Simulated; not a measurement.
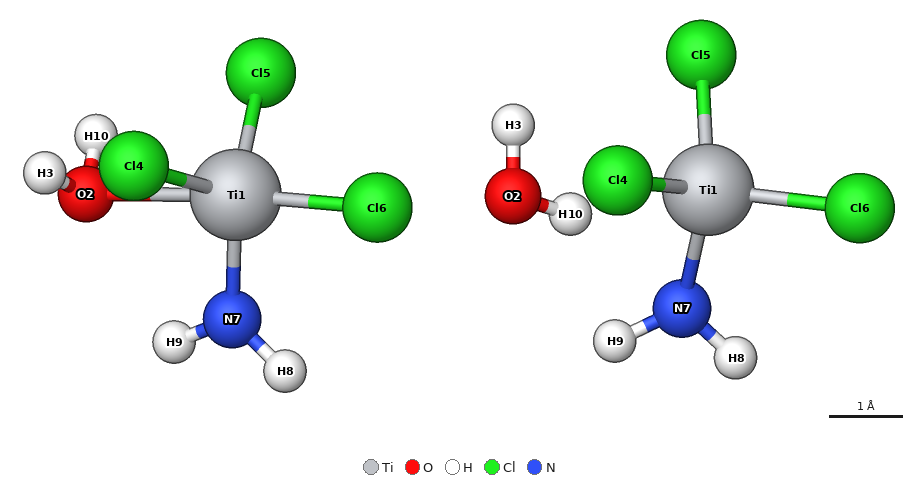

Two geometries of TiNH$_{4}$OCl$_{3}$, drawn at one scale. One is the start of a relaxation, the other its converged end. The picture is a ball-and-stick view, seen at a tilt.

All numbers below come from RKS PBE-D4/def2-SVP. Set-up: no spin polarisation; force threshold 0.03 eV/Å; at most 50 steps.

**Which one is relaxed?**

The left one is the relaxed one. The run was meant to prepare an end point of a later path (reaction) calculation, from a guessed geometry; whether the relaxed structure still is that end point isn't judged here. Over 13 geometry steps the energy falls by 0.581 eV. Largest force component: 1.6 eV/Å at the start, 0.014 eV/Å at the end. H3 moves most after the best rigid fit: 1.17 Å. By element the largest moves are H 1.17 Å, Cl 0.67 Å, O 0.46 Å, Ti 0.37 Å, N 0.20 Å. Some distances before and after: Ti1–O2 3.109 → 2.338 Å, Ti1–H3 3.268 → 2.666 Å, Ti1–H10 2.861 → 2.667 Å, Ti1–N7 1.992 → 1.850 Å. New bonds form, among them: Ti1–O2 (3.11 → 2.34 Å). Among the angles between lasting bonds that change: Cl4–Ti1–Cl6 109.3° → 102.5°, Cl6–Ti1–N7 103.0° → 97.1°, Cl4–Ti1–Cl5 112.1° → 117.6°. The run took 30 s on 4 threads of Arm Neoverse V2, with other jobs on the host, peak memory 0.22 GiB.
